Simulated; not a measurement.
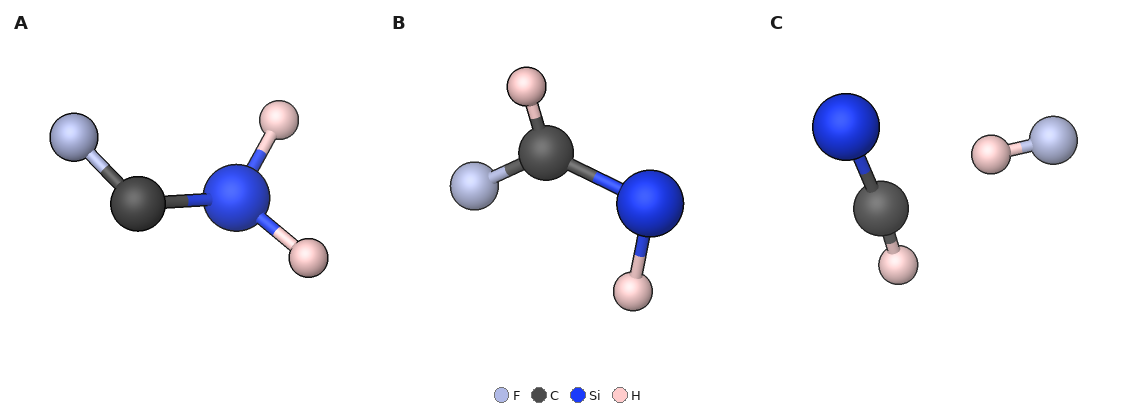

3 stationary structures of one formula. The species has charge −1 and is a spin singlet. Geometries: PBE0-D4/def2-TZVPD. Electronic energies: RHF-CCSD(T) (frozen core)/def2-TZVPPD, without zero-point energy. No frequency run is at hand to confirm each as a minimum.

Question: Rank them by energy, lowest first.

Answer: C is lowest (Cs); B lies 43.4 kJ/mol above it (Cs), A lies 203.4 kJ/mol above it (C1).

Run times: 3 timed runs behind this (CCSD(T)/def2-TZVPPD; inputs of 5 atoms) took 9 to 21 s of wall time each, on 2 threads of Arm Neoverse V1. The hosts were shared, and the program was a development build.
